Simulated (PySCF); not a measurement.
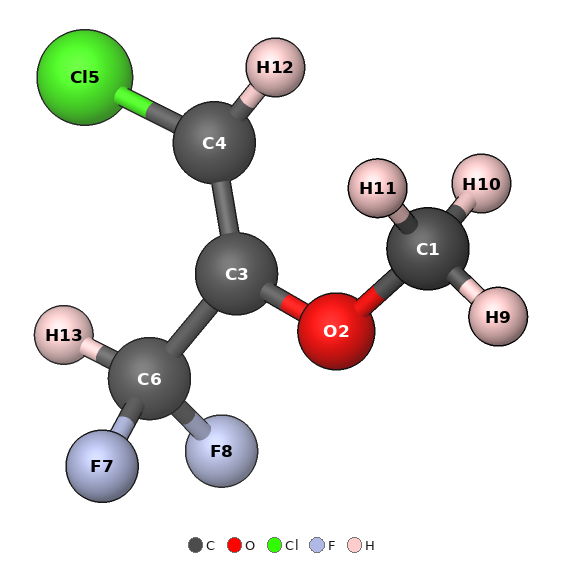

Computed geometry: GFN2-xTB optimisation. No frequency run is at hand to confirm it as a minimum. Properties computed with B3LYP/pcJ-1 indirect spin-spin coupling, non-relativistic, gas phase (PySCF 2.14.0). Isotopes: 13C, 19F, 1H, 17O.

Give the spin–spin coupling constants of these pairs, with the number of bonds between them: C6/F7, C6/F8, C3/F7, C3/F8, F7/H13, F7/F8, F8/H13, O2/F8, C4/F8, C4/F7.

```tsv
pair	bonds apart	J (Hz)
C6, F7	1	−300.9
C6, F8	1	−300.5
C3, F7	2	22.9
C3, F8	2	22.9
F7, H13	2	57.8
F7, F8	2	303.8
F8, H13	2	58.1
O2, F8	3	2.0
C4, F8	3	5.2
C4, F7	3	4.5
```

Density functionals are unreliable for couplings to fluorine, so those rows may be far off.

Run time: the B3LYP/pcJ-1 indirect spin-spin coupling run behind this (13 atoms in its input) needed 2.1 min of wall time on one thread of Arm Neoverse N1, with a peak memory of 1 GiB. The host was shared, so the time is rough.
